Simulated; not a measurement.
# Calculations on AlH4O3F

## 1. Relaxation

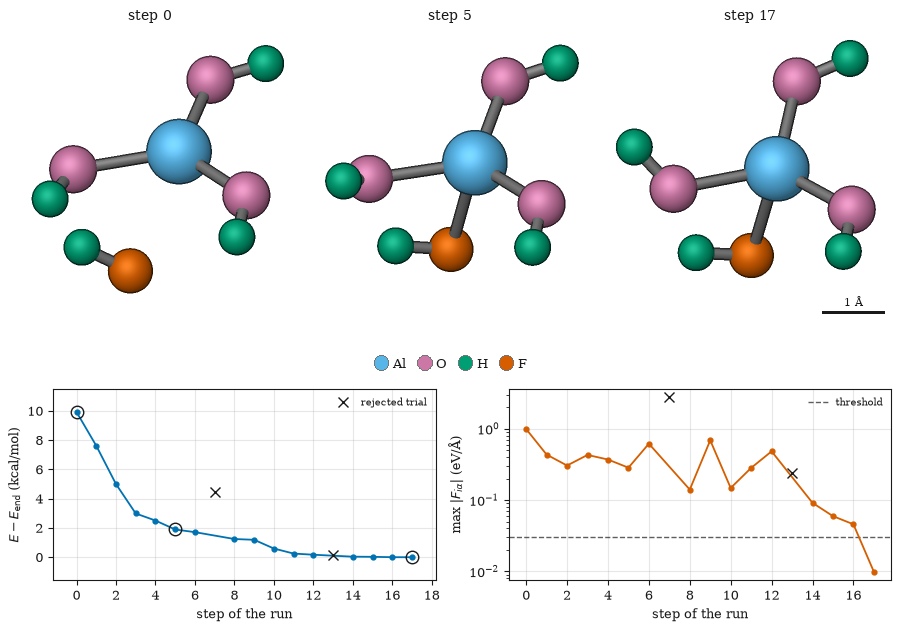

Frames of a relaxation of AlH4O3F, marked on the history of the run. The picture is a ball-and-stick view, seen from a free direction.

The run was meant to prepare an end point of a later path (reaction) calculation, from a guessed geometry; whether the relaxed structure still is that end point isn't judged here.

Theory: RHF/6-31G* in the program. Set-up: no spin polarisation; force threshold 0.03 eV/Å; at most 50 steps.

Q: Describe the path.

A: The atom that moves furthest after the best rigid fit is an H atom (1.01 Å). By element the largest moves are H 1.01 Å, F 0.61 Å, O 0.36 Å, Al 0.33 Å. Some distances before and after: Al–F 2.882 → 2.012 Å, Al–H 2.795 → 2.178 Å, F–H 0.919 → 0.945 Å, Al–O 1.682 → 1.696 Å. New bonds form, among them: Al–F (2.88 → 2.01 Å). Among the angles between lasting bonds that change: Al–O–H 128.7° → 124.7°, Al–O–H 121.1° → 123.2°. Among other motions, groups turn about Al–O by about 125°. Over 15 accepted moves (17 points after the start) the energy falls by 9.93 kcal/mol. Largest force component: 0.99 eV/Å at the start, 0.0099 eV/Å at the end. The line search rejected the trial steps at points 7, 13 of the run, counted from 0. From step 0 to 5: the F atom moves most (0.61 Å), energy −8.03 kcal/mol. From step 5 to 17: an H atom moves most (0.75 Å), energy −1.90 kcal/mol.

```csv
step,"E − E(0), kcal/mol","largest force component, eV/Å",note
0,0.00,0.9898,
1,-2.31,0.4343,
2,-4.93,0.3051,
3,-6.94,0.4294,
4,-7.42,0.3704,
5,-8.03,0.2846,
6,-8.22,0.6173,
7,-5.48,2.7456,rejected
8,-8.69,0.1403,
9,-8.74,0.6884,
10,-9.34,0.1477,
11,-9.68,0.2825,
12,-9.76,0.4825,
13,-9.75,0.2393,rejected
14,-9.89,0.0915,
15,-9.90,0.0596,
16,-9.93,0.0458,
17,-9.93,0.0099,
```

Limits of the set-up: the start holds two separate molecules, 2.2 Å apart at their closest, whose relative position is a soft coordinate and is computed without a dispersion correction; Hartree-Fock leaves out electron correlation.

## 2. Relaxation

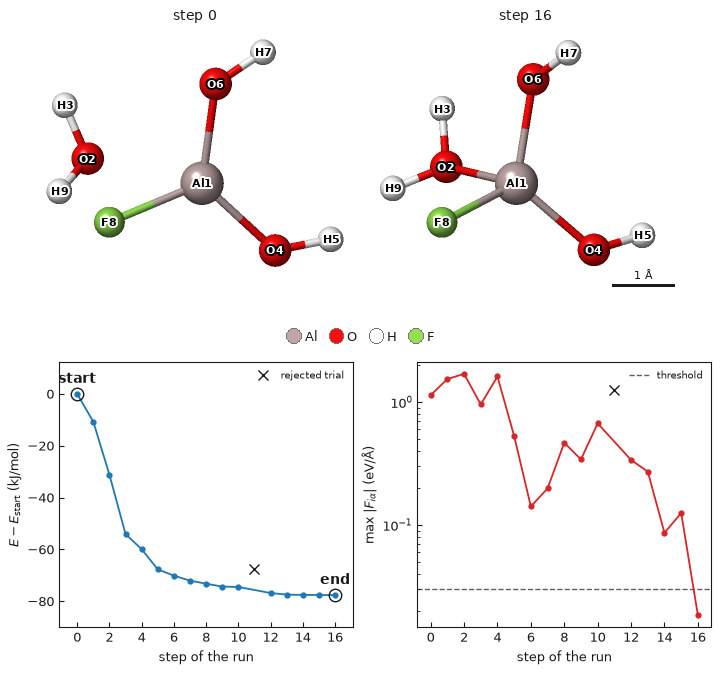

First and last geometry of a relaxation of AlH4O3F, with the history of the run. A ball-and-stick model, seen at a tilt.

The run was meant to prepare an end point of a later path (reaction) calculation, from a guessed geometry; whether the relaxed structure still is that end point isn't judged here.

All numbers below come from an electronic-structure code, RHF/6-31G*. Settings: no spin polarisation; force threshold 0.03 eV/Å; at most 50 steps.

Question: Did the run converge, and what did it change?

Answer: It converged. The largest move after the best rigid fit is that of H3, 0.82 Å. By element the largest moves are H 0.82 Å, O 0.66 Å, F 0.40 Å, Al 0.34 Å. Some distances before and after: Al1–O2 2.964 → 1.975 Å, Al1–O6 1.684 → 1.718 Å, O2–H9 0.973 → 0.953 Å, Al1–O4 1.682 → 1.700 Å. New bonds form, among them: Al1–O2 (2.96 → 1.97 Å). Among the angles between lasting bonds that change: O4–Al1–O6 126.7° → 121.4°, Al1–O4–H5 127.5° → 123.8°, H3–O2–H9 105.4° → 108.5°. Among other motions, groups turn about Al1–O6 by about 85°. After 15 accepted moves (16 points after the start) the energy has fallen by 77.6 kJ/mol. The largest force component goes from 1.1 to 0.018 eV/Å. The line search rejected the trial step at point 11 of the run, counted from 0. Cost: 29 s on 1 thread of Arm Neoverse V1 (shared host), peak memory 0.15 GiB.

Limits of the set-up: Hartree-Fock leaves out electron correlation.

## 3. Path

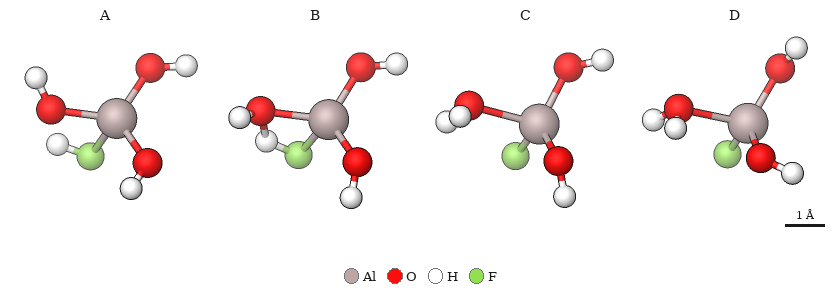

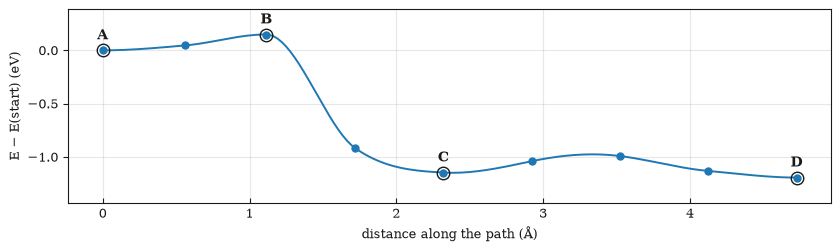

A search for the minimum-energy path of AlH$_{4}$O$_{3}$F by the nudged elastic band. Images are numbered from 0 (start) to 8 (end). Frames A to D are images 0, 2, 4, 8. The picture is a ball-and-stick view, seen at a tilt.

Level of theory: RHF/6-31G* in the program. Settings: 7 movable images; climbing image; force threshold 0.03 eV/Å; iteration limit 60; starting path through a guess of the saddle point.

Describe the mechanism and the energy profile.

Answer. The highest point, image 2, lies 0.15 eV above the start and 1.34 eV above the end; the end is at −1.19 eV relative to the start. The profile has 2 maxima (images 2, 6) with a dip at image 4 (−1.15 eV), so the process runs in steps. The path has more than one stage, and so few images may leave a stage unresolved. Breaking: F–H (0.95 → 2.56 Å). Forming: H–O (1.79 → 0.95 Å). The band converged in 30 iterations. The largest component of the band force went from 32 to 0.025 eV/Å. The climbing image converged on the top of the path. Its vibrational analysis gives one imaginary mode (723i cm⁻¹), as a transition state must have.

Limits of the set-up: Hartree-Fock leaves out electron correlation.
